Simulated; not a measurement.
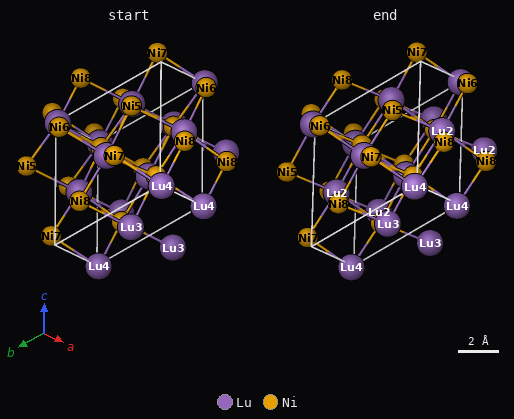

The structure of a crystal of LuNi (a generated structure, set up in P1) (coarse preliminary run) before (left) and after (right) a relaxation, at one scale.

The picture is a ball-and-stick view of the cell of the calculation, seen from a free direction.

The calculation used DFT PBE, scalar-relativistic, plane waves, PAW.

The input:
```yaml
crystal:
  lattice:
    - [-0.0596909961, 2.6724577301, 2.7161685018]
    - [5.360894841, 2.6488264449, -2.8119192087]
    - [-5.3808092999, 2.7881228959, -2.7124516754]
  atoms:
    - { symbol: Lu, position: [0.0121550936, 0.5172103708, 0.491187986] }
    - { symbol: Lu, position: [0.5548018133, -0.0043412705, 0.5190708648] }
    - { symbol: Lu, position: [0.5200385171, 0.4838180353, 0.9796044378] }
    - { symbol: Lu, position: [-0.0167939301, 0.9769747271, 0.9785931641] }
    - { symbol: Ni, position: [-0.032993136, 0.2661618054, 0.7662183677] }
    - { symbol: Ni, position: [0.4926971953, 0.7660690009, 0.7592507222] }
    - { symbol: Ni, position: [0.4961461763, 0.2369501572, 0.2725670539] }
    - { symbol: Ni, position: [-0.0260517296, 0.7571571738, 0.2335074034] }
basis:
  ecutwfc: 420
kpoints:
  mp_grid: { grid: [6, 4, 4] }
hamiltonian:
  xc: pbe
scf:
  occupations: { method: gaussian, width: 0.2 }
  lower_state_search: "off"
output:
  forces: true
  stress: true
  eigenvalues: true
relax:
  adjacent_minimum: "off"
  f_tol: 0.025
  max_steps: 60
  cell: { stress_tol: 0.25 }
```

Launched with:
```bash
dft run input.yaml --threads 1 --pin off --max-ram 2560MiB --backend cpu --events-out ev --progress --plain --runs-dir out
```

Q: What changed between the two?

A: The run was cut off at its time limit before the relaxation converged, so the last structure is only a point on the way. The largest move relative to the cell is that of Ni5, 0.29 Å roughly along [2 0 −1]. By element the largest moves are Ni 0.29 Å, Lu 0.23 Å. The drawn cell changes as follows: a 3.811 → 3.825 Å (+0.4 %), b 6.608 → 6.637 Å (+0.4 %), c 6.640 → 6.688 Å (+0.7 %), α 108.4° → 109.9°, β 89.1° → 87.2°, γ 92.0° → 92.8°; the volume changes by +0.5 %. Near-neighbour distances that change, for instance: Lu2–Ni8 2.998 → 2.703 Å, Lu2–Ni5 3.036 → 2.742 Å, Lu3–Ni5 2.405 → 2.676 Å, Lu1–Lu3 3.848 → 3.593 Å. Among the angles between lasting bonds that change: Ni5–Lu2–Ni8 103.6° → 89.5°, Lu1–Ni5–Lu3 89.5° → 103.2°, Ni6–Lu4–Ni8 92.5° → 79.0°. The space group stays P1 (No. 1). Over 2 geometry steps the energy falls by 123 meV per atom. Largest force component: 1.6 eV/Å at the start, 0.26 eV/Å at the end. The pressure goes from 3.21 to −0.08 GPa. The run took 9.3 min on 1 thread of Intel(R) Xeon(R) Processor @ 2.70GHz, with other jobs on the host, peak memory 0.86 GiB.

Limits of the set-up: an element that often carries a moment was run without spin polarisation.
